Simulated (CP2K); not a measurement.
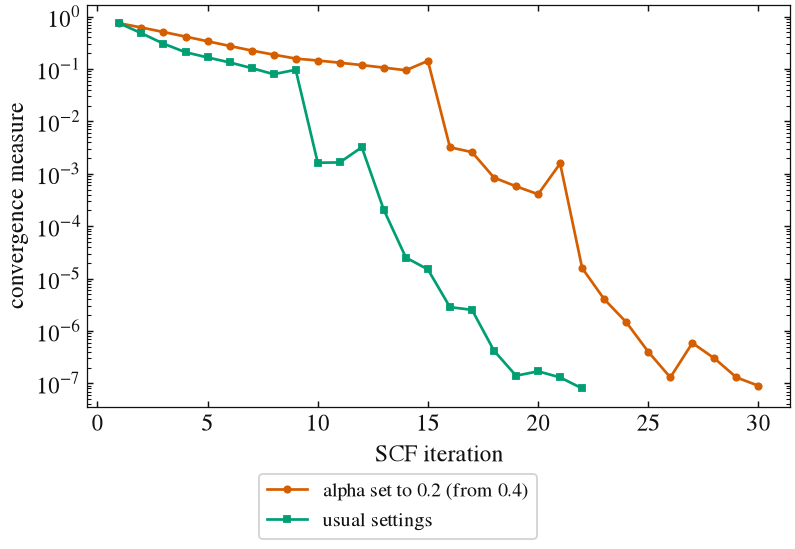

Two SCF runs that differ in one setting.
The run: C2H4Br2 (SMILES BrCCBr), by RHF RM1 (CP2K).

Question: Which runs converged, and in how many iterations?

Answer: “usual settings” converged in 22 iterations. “alpha set to 0.2 (from 0.4)” converged in 30 iterations. CP2K mixes the density linearly, with weight alpha, until the error falls below EPS_DIIS, and only then turns to DIIS. That happens at step 9 with the usual settings and at step 15 in the changed run. Both end at the same energy within 1 meV.

Run times: two timed runs behind this (inputs of 8 atoms) took 1.1 s of wall time each, on one thread of Intel Xeon Platinum 8488C (Sapphire Rapids). The hosts were shared, so the times are rough.
